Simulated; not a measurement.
**Run report: C₂HN, single-point calculation**

System: C₂HN, SMILES C#C[N].
Method: r2SCAN0/STO-3G, RKS.

The geometry is that of the parent species in another charge or spin state. The geometry comes from this level: GFN2-xTB.

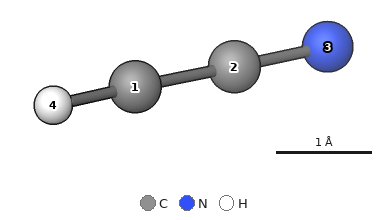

The structure (ball-and-stick view, seen at a tilt; atoms are numbered from 1 in the order of the input). Bond lengths as drawn: C–C 1.27 Å, C–H 1.05 Å and C–N 1.20 Å.

## Input file
```yaml
crystal:
  periodic: [false, false, false]
  atoms:
    - {symbol: C, position_ang: [-0.395460, 0.475640, -0.264250]}
    - {symbol: C, position_ang: [0.356060, -0.419630, 0.235850]}
    - {symbol: N, position_ang: [1.073050, -1.260060, 0.699440]}
    - {symbol: H, position_ang: [-1.033650, 1.204050, -0.671050]}
basis:
  gaussian:
    orbitals: STO-3G
hamiltonian:
  xc: {name: r2SCAN0}
accuracy: high
```

Hardware: 1 thread of Arm Neoverse V1, 24 GiB of memory available, shared host.

Command:
```bash
dft run in.yaml --threads 1 --pin off --max-ram 2610MiB --events-out events.jsonl --progress --plain --runs-dir runs
```

## What the program printed
```
Functional definition: r2SCAN0
  name "r2SCAN0"
  parameter a = 0.25
  parameter k0 = 0.174
  parameter k1 = 0.065
  parameter a1 = 4.9479
  exchange = (1 - a)*r2scan_x(k0 = k0, k1 = k1, a1 = a1) + a*exact_x
  correlation = r2scan_c
270 factors; integrals over basis functions are off by at most 2.9e-8 eV
mean field evaluation 1: about -3524.1904 eV, gradient 2.5e1 eV
mean field evaluation 2: about -3515.7503 eV, gradient 5.7e1 eV
mean field evaluation 4: about -3526.0987 eV, gradient 2.8e0 eV
mean field evaluation 8: about -3526.0779 eV, gradient 5.1e-2 eV
mean field evaluation 16: about -3526.0779 eV, gradient 6.9e-3 eV
mean field evaluation 32: about -3526.0779 eV, gradient 4.9e-4 eV
mean field -3526.07792840 eV, -129.5809738074 hartree, gradient 1.1e-8 eV, S^2 0.000000; 2 other end points of the search recorded, 0 dependent functions left out
reference -3526.07792860 eV, -129.5809738147 hartree; 10, 10 occupied and 6, 6 virtual orbitals, 270 factors
Total energy: -3526.07792860 eV, -129.5809738147 hartree
```

## Results in brief

| quantity | value |
| --- | --- |
| outcome | converged |
| total energy | −129.580974 hartree |
| basis functions | 16 |
| SCF solution under orbital rotations | stable |
| wall time | 11 s |
| peak memory | 0.12 GiB |
